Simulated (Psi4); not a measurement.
# SVWN5/def2-SVP run of AlGeH4Cl (SMILES [Cl][AlH][GeH3])

Aim: the energy change on altering one bond length of AlGeH4Cl at SVWN5/def2-SVP, from 2 runs. 

The results are computed with Psi4 1.11.

**1. The system as given**

The species is AlGeH4Cl (7 atoms), meant as a singlet with charge 0. SMILES: `[Cl][AlH][GeH3]`. The coordinates come from a PBE0-D4/def2-TZVP relaxation.

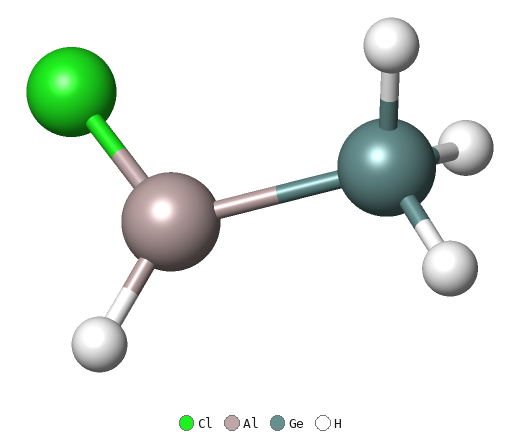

Viewed from a chosen angle; chlorine green, aluminium light grey, germanium teal, hydrogen white.

**2. The energy at SVWN5/def2-SVP**

The input, job.py:

```python
import psi4

psi4.set_memory(1600000000)
psi4.set_num_threads(1)
psi4.core.set_output_file('run.log', False)

mol = psi4.geometry("""
0 1
Cl    -4.72299250    -2.88598974    -0.23980625
Al    -0.80388949    -2.48442294     0.27306543
Ge     0.94694176     1.81375913    -0.17631145
H      0.71715106    -4.97375916     0.90706854
H      0.42651119     2.87710802    -2.83440021
H     -0.27212056     3.64036841     1.73250091
H      3.82423876     1.88462386     0.25152255
units bohr
symmetry c1
no_reorient
no_com
""")

options = {'basis': 'def2-SVP', 'puream': True, 'e_convergence': 1e-09, 'd_convergence': 1e-08, 'scf_type': 'pk', 'dft_radial_points': 99, 'dft_spherical_points': 590}
psi4.set_options(options)

energy_value = psi4.energy('scf', dft_functional={"name": "SVWN5", "x_functionals": {"LDA_X": {}}, "c_functionals": {"LDA_C_VWN": {}}})
print(f'total energy {energy_value:.8f} hartree = {energy_value * 27.211386:.5f} eV')
```

On the command line:

```bash
$ python job.py
```

run.log:

```text
[...]
  Running in c1 symmetry.
[...]
  Nuclear repulsion =  276.638620393276597
[...]
  Multiplicity = 1
[...]
  Nalpha       = 33
  Nbeta        = 33
[...]
    Number of basis functions: 88
[...]
   @RKS iter   1: -2774.14747400904935   -1.45119e+00   2.90188e-02 DIIS/ADIIS
[...]
   @RKS iter  13: -2775.88468986478210   -3.18323e-12   4.01201e-09 DIIS
[...]
    Orbital Energies [Eh]
    ---------------------
    Doubly Occupied:
       1A   -396.268810     2A   -100.265298     3A    -55.136040
       4A    -49.067246     5A    -43.750693     6A    -43.750675
       7A    -43.750635     8A     -9.129297     9A     -6.991325
      10A     -6.987660    11A     -6.986124    12A     -5.937262
      13A     -4.172969    14A     -4.172841    15A     -4.172642
      16A     -3.937794    17A     -2.575504    18A     -2.569873
      19A     -2.566444    20A     -1.098365    21A     -1.098218
      22A     -1.096406    23A     -1.095574    24A     -1.095543
      25A     -0.736124    26A     -0.510360    27A     -0.389374
      28A     -0.319683    29A     -0.310631    30A     -0.303087
      31A     -0.297202    32A     -0.296694    33A     -0.245016
[...]
  @RKS Final Energy: -2775.88468986478210
   => Energetics <=
    Nuclear Repulsion Energy =            276.6386203932765966
    One-Electron Energy =               -4420.5734258988868532
    Two-Electron Energy =                1489.6549530345150743
    DFT Exchange-Correlation Energy =    -121.6048373936864522
    Empirical Dispersion Energy =           0.0000000000000000
    VV10 Nonlocal Energy =                  0.0000000000000000
    Total Energy =                      -2775.8846898647821035
[...]
 Multipole Moments:
 ------------------------------------------------------------------------------------
     Multipole            Electronic (a.u.)      Nuclear  (a.u.)        Total (a.u.)
 ------------------------------------------------------------------------------------
 L = 1.  Multiply by 2.5417464519 to convert [e a0] to [Debye]
 Dipole X            :         56.0984076          -55.7435191            0.3548885
 Dipole Y            :         19.9259496          -19.8906905            0.0352590
 Dipole Z            :          6.1588954           -6.1121303            0.0467651
 Magnitude           :                                                    0.3596888
[...]
```

The script printed:

```text
total energy -2775.88468986 hartree = -75535.66979 eV
```

Wall time 10 s (1 thread of Intel Xeon Platinum 8259CL at 2.50GHz (Skylake/Cascade Lake), shared host); peak memory 0.53 GiB.

**3. The distorted shape: energy and forces at SVWN5/def2-SVP**

The input, input.in:

```
memory 1.6 GB

molecule {
  0 1
  Cl    -2.638288    -1.868407    -0.091227
  Al    -0.564388    -1.655907     0.180173
  Ge     0.501100     0.959800    -0.093300
  H      0.240512    -2.973207     0.515673
  H      0.225700     1.522500    -1.499900
  H     -0.144000     1.926400     0.916800
  H      2.023700     0.997300     0.133100
  units angstrom
  symmetry c1
  no_reorient
  no_com
}

set globals {
  basis def2-SVP
  puream true
  e_convergence 1e-09
  d_convergence 1e-08
  scf_type pk
  dft_radial_points 99
  dft_spherical_points 590
}

gradient('scf', dft_functional={"name": "SVWN5", "x_functionals": {"LDA_X": {}}, "c_functionals": {"LDA_C_VWN": {}}})
```

On the command line:

```bash
$ psi4 -n 1 input.in input.out
```

input.out:

```text
[...]
  Running in c1 symmetry.
[...]
  Nuclear repulsion =  257.866592709693634
[...]
  Multiplicity = 1
[...]
  Nalpha       = 33
  Nbeta        = 33
[...]
    Number of basis functions: 88
[...]
   @RKS iter   1: -2774.09055501245257   -1.53311e+00   2.90171e-02 DIIS/ADIIS
[...]
   @RKS iter  13: -2775.86869583339740   -1.27329e-11   6.53168e-09 DIIS
[...]
    Orbital Energies [Eh]
    ---------------------
    Doubly Occupied:
       1A   -396.268591     2A   -100.268940     3A    -55.148030
       4A    -49.066050     5A    -43.749835     6A    -43.749450
       7A    -43.749433     8A     -9.132965     9A     -6.995082
      10A     -6.991266    11A     -6.989784    12A     -5.936383
      13A     -4.172422    14A     -4.171696    15A     -4.171632
      16A     -3.947667    17A     -2.585298    18A     -2.579780
      19A     -2.576639    20A     -1.096929    21A     -1.096853
      22A     -1.095153    23A     -1.094289    24A     -1.094273
      25A     -0.739441    26A     -0.499528    27A     -0.392421
      28A     -0.319616    29A     -0.304767    30A     -0.301796
      31A     -0.299773    32A     -0.296233    33A     -0.233456
[...]
  @RKS Final Energy: -2775.86869583339740
   => Energetics <=
    Nuclear Repulsion Energy =            257.8665927096936343
    One-Electron Energy =               -4382.9636251501360675
    Two-Electron Energy =                1470.7831466182315125
    DFT Exchange-Correlation Energy =    -121.5548100111862908
    Empirical Dispersion Energy =           0.0000000000000000
    VV10 Nonlocal Energy =                  0.0000000000000000
    Total Energy =                      -2775.8686958333973962
[...]
 Multipole Moments:
 ------------------------------------------------------------------------------------
     Multipole            Electronic (a.u.)      Nuclear  (a.u.)        Total (a.u.)
 ------------------------------------------------------------------------------------
 L = 1.  Multiply by 2.5417464519 to convert [e a0] to [Debye]
 Dipole X            :         64.1876173          -63.8856461            0.3019712
 Dipole Y            :         39.7612742          -39.8791115           -0.1178373
 Dipole Z            :          4.0865660           -4.0223520            0.0642140
 Magnitude           :                                                    0.3304477
[...]
  -Total Gradient:
     Atom            X                  Y                   Z
    ------   -----------------  -----------------  -----------------
       1       -0.001023432730    -0.000054087816    -0.000143247312
       2       -0.009244714514    -0.034750282498     0.004357900023
       3        0.012212361955     0.030372126207    -0.003179704183
       4       -0.002417336033     0.003233038656    -0.000890242506
       5        0.000999381357     0.000301559899     0.002426953985
       6        0.001681511713    -0.000442194287    -0.002007237969
       7       -0.002212644797     0.001356917315    -0.000567842991
[...]
```

It took 15 s on 1 thread of Intel Xeon Platinum 8259CL at 2.50GHz (Skylake/Cascade Lake), shared host; peak memory 0.53 GiB.

**4. Outcome**

Level: SVWN5/def2-SVP.

| quantity | value |
| --- | --- |
| first shape: total energy | -2775.88469 Eh |
| first shape: dipole moment | 0.91 D |
| first shape: HOMO energy | -6.67 eV |
| first shape: LUMO energy | -2.80 eV |
| first shape: HOMO–LUMO gap | 3.87 eV |
| distorted shape: total energy | -2775.86870 Eh |
| distorted shape: dipole moment | 0.84 D |
| distorted shape: HOMO energy | -6.35 eV |
| distorted shape: LUMO energy | -2.77 eV |
| distorted shape: HOMO–LUMO gap | 3.59 eV |
| distorted shape: largest force on an atom | 1.863 eV/Å |
| energy change with the Al2–Ge3 bond stretched from 2.467 to 2.838 Å | 0.435 eV |

With the Al2–Ge3 bond stretched from 2.467 to 2.838 Å the energy rises by 0.44 eV (10.0 kcal/mol). The first shape isn't relaxed at this level, so the change isn't measured from a minimum.
